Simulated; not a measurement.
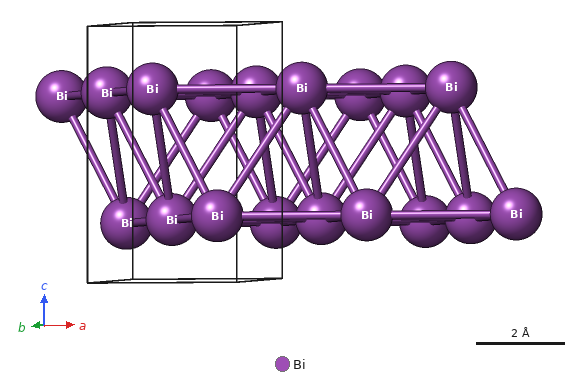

Starting structure of solid Bi (built on the hcp type). The picture is a ball-and-stick view of the cell of the calculation, repeated 3 × 3 × 1 with one cell outlined, seen from a free direction.

Level of theory: DFT r2SCAN, scalar-relativistic, plane waves, PAW.

Input file:
```yaml
crystal:
  lattice:
    - [3.5091908523, 0.0, 0.0]
    - [-1.7545954262, 3.0390484248, 0.0]
    - [0.0, 0.0, 5.8830915243]
  atoms:
    - { symbol: Bi, position: [0.3333333333, 0.6666666667, 0.75] }
    - { symbol: Bi, position: [0.6666666667, 0.3333333333, 0.25] }
basis:
  ecutwfc: 600
  ecutrho_ratio: 5
kpoints:
  mp_grid: { grid: [14, 14, 8] }
hamiltonian:
  xc: r2scan
scf:
  occupations: { method: gaussian, width: 0.05 }
output:
  forces: true
  stress: true
  eigenvalues: true
relax:
  f_tol: 0.02
  max_steps: 40
  cell: { stress_tol: 0.2, fix: [volume] }
```

What does the optimiser find from here?

Answer. Over 2 accepted moves (3 points after the start) the energy falls by 0.6 meV per atom. All forces vanish by symmetry, so only the cell relaxes. The pressure goes from −0.17 to −0.33 GPa. At 1 point the geometry stayed and the basis and grid were re-selected for the new cell (energy shift of less than 0.05 meV per atom at most each time). No atom moves by more than 0.005 Å relative to the cell. The drawn cell changes at constant volume: a = b 3.509 → 3.534 Å (+0.7 %), c 5.883 → 5.802 Å (−1.4 %). Among the contacts that change: Bi1–Bi2 3.572 → 3.546 Å, Bi1–Bi1 3.509 → 3.534 Å. The space group stays P6_3/mmc (No. 194).

History of the run:

| step | E − E(0), meV/atom | pressure, GPa | note |
| --- | --- | --- | --- |
| 0 | 0.00 | -0.17 |  |
| 1 | -0.34 | -0.22 |  |
| 2 | -0.59 | -0.33 |  |
| 3 | -0.59 | -0.33 | same geometry, new basis |

The structure at the end:

```xyz
2
Lattice="3.5337 0.0000 0.0000 -1.7669 3.0603 0.0000 0.0000 0.0000 5.8017" Properties=species:S:1:pos:R:3 pbc="T T T"
Bi    0.0000    2.0402    4.3513
Bi    1.7669    1.0201    1.4504
```

After the run, drawn alike:

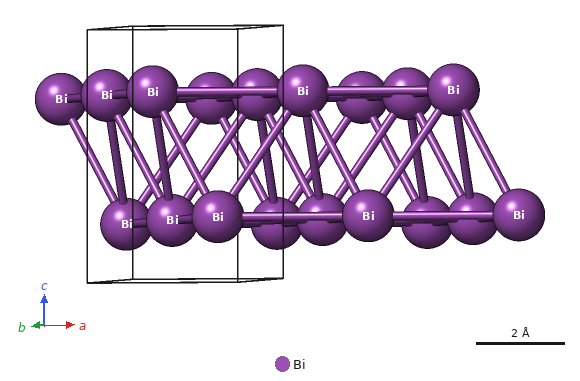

Time and hardware: the r2SCAN fixed-volume relaxation behind this (2 atoms in its input) took 51 s of wall time on 2 threads (processor not recorded). The program was a development build.
